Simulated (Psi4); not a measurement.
# HF/6-311+G(d,p) (density fitting, sweep point 5) run of CH4AlClS (SMILES [CH3][Al]([SH])[Cl])

We compute energy and forces of CH4AlClS. 

Program for the calculation: Psi4 1.11.

### Step 1. Starting point

CH4AlClS: 8 atoms, total charge 0, spin state singlet. As SMILES, `[CH3][Al]([SH])[Cl]`. Geometry: relaxed at PBE0-D4/def2-TZVP.

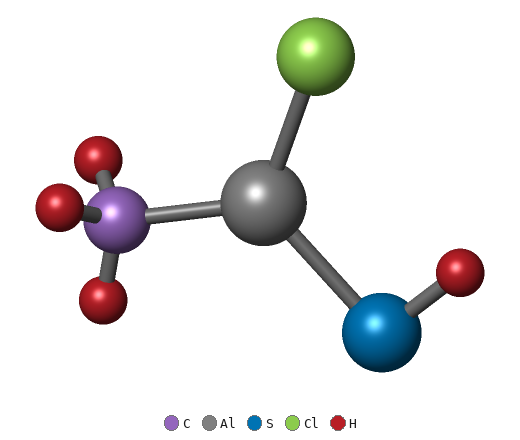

Viewed from a chosen angle; carbon purple, aluminium grey, sulfur blue, chlorine green, hydrogen red.

### Step 2. Energy and gradient at HF/6-311+G(d,p) (density fitting, sweep point 5)

Contents of job.in:

```
memory 1600 mb

molecule geom {
  0 1
  C     -0.334100     1.323200    -0.264000
  Al     0.071000    -0.559300    -0.098400
  S      0.975200    -1.393500     1.697300
  Cl    -0.348800    -1.896500    -1.664600
  H     -1.400800     1.472800    -0.453600
  H     -0.065100     1.877700     0.637700
  H      0.205500     1.760200    -1.109000
  H      0.989200    -2.641800     1.198900
  units angstrom
  symmetry c1
}

set basis 6-311+G**
set reference rhf
set scf_type df
set orbital_optimizer_package ooo

e, wfn = gradient("hf", return_wfn=True)
```

On the command line:

```
$ psi4 -i job.in -o job.out -n 1
```

job.out:

```text
Psi4 1.11 release

gradient() will perform analytic gradient computation.

   => Loading Basis Set <=

    Name: 6-311+G**
    Role: ORBITAL
    Keyword: BASIS

         ---------------------------------------------------------
                                   SCF
                              RHF Reference
                        1 Threads,   1525 MiB Core
         ---------------------------------------------------------

  ==> Geometry <==

    Molecular point group: c1
    Full point group: C1

    Geometry (in Angstrom), charge = 0, multiplicity = 1:

[... 95 lines left out ...]
   @DF-RHF iter   1: -1139.17953348325341   -1.13918e+03   3.80168e-03 ADIIS+DIIS
[... 3 lines left out ...]
   @DF-RHF iter   5: -1139.31137276837421   -1.05264e-04   1.68118e-05 DIIS
[... 3 lines left out ...]
   @DF-RHF iter   9: -1139.31137998037775   -2.91038e-09   1.18718e-07 DIIS
[... 26 lines left out ...]
    Final Occupation by Irrep:
[... 11 lines left out ...]
    Two-Electron Energy =                 675.1726302110580491
[... 17 lines left out ...]
 Dipole Z            :         -2.0912569            2.0836120           -0.0076449
[... 37 lines left out ...]
  ==> DFJKGrad: Density-Fitted SCF Gradients <==

    Gradient:                    1
    J tasked:                  Yes
    K tasked:                  Yes
    wK tasked:                  No
    Integrals threads:           1
    Memory [MiB]:             1144
    Schwarz Cutoff:          1E-12
    Fitting Condition:       1E-10

   => Auxiliary Basis Set <=

  Basis Set: (6-311+G** AUX)
    Blend: HEAVY-AUG-CC-PVTZ-JKFIT
    Number of shells: 196
    Number of basis functions: 662
    Number of Cartesian functions: 811
    Spherical Harmonics?: true
    Max angular momentum: 4

  -Total Gradient:
     Atom            X                  Y                   Z
    ------   -----------------  -----------------  -----------------
       1        0.001550064297    -0.005575480054     0.001226524236
       2       -0.000226983099    -0.001626740080    -0.001242494459
       3       -0.000189321293     0.007889322131     0.002912484965
[... 4 lines of this table left out ...]
       8       -0.001293545109    -0.004149792922    -0.004849751122

	total time  =          2 seconds =       0.03 minutes

    Psi4 run time: 0:00:03.06
```

It took 3.9 s on 1 thread of Intel Xeon 6975P-C (Granite Rapids), shared host; peak memory 0.29 GiB.

### Step 3. What came out

Level: HF/6-311+G** (density fitting, sweep point 5).

| quantity | value |
| --- | --- |
| total energy | -1139.31138 Eh |
| dipole moment | 1.24 D |
| HOMO energy | -10.65 eV |
| LUMO energy | 1.00 eV |
| HOMO–LUMO gap | 11.65 eV |
| largest force on an atom | 0.433 eV/Å |

**Reading.** The largest force is 0.43 eV/Å: the shape isn't a stationary point for this species at this level.
